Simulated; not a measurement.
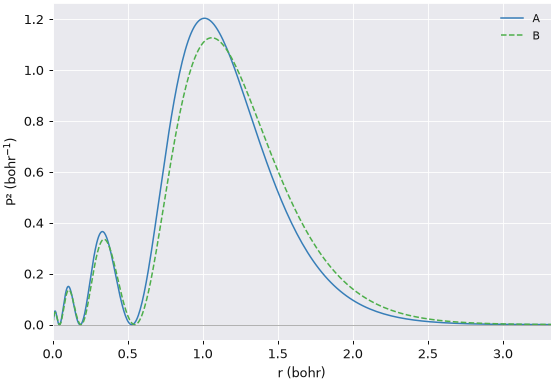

Two nuclei with the same 36 electrons, [Kr], were computed: Nb⁵⁺; Zr⁴⁺. Method: scalar-relativistic Kohn-Sham, LB94 model potential, spin-unpolarised, spherical densities, finite nucleus; computed with the in-house radial solver.

The plot shows P² of the 4s orbital in both runs (large components where relativistic).

### Which curve belongs to which run?

A is Nb⁵⁺ (⟨r⟩ = 1.12 bohr, eigenvalue −127.7 eV); B is Zr⁴⁺ (⟨r⟩ = 1.18 bohr, eigenvalue −103.6 eV). The larger nuclear charge pulls the orbital in.

Time and hardware: of two timed runs behind this, the shorter needed 3.2 s of wall time and the longer 3.5 s, on one thread (processor not recorded).
